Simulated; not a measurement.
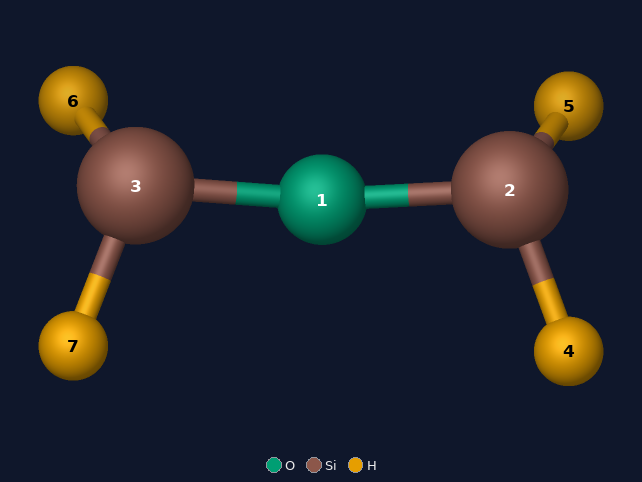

Numbered structure. The computed structure is the end point of a PBE0-D4/def2-TZVP optimisation. No frequency run is at hand to confirm it as a minimum.

List the bonds and their lengths.

```
  bond  length (Å)
O1–Si2       1.628
O1–Si3       1.628
Si2–H4       1.489
Si2–H5       1.489
Si3–H6       1.489
Si3–H7       1.489
```

The PBE0-D4/def2-TZVP run behind this (7 atoms in its input) took 14 s of wall time on 2 threads of Arm Neoverse V2. The host was shared, so the time is rough. The program was a development build.
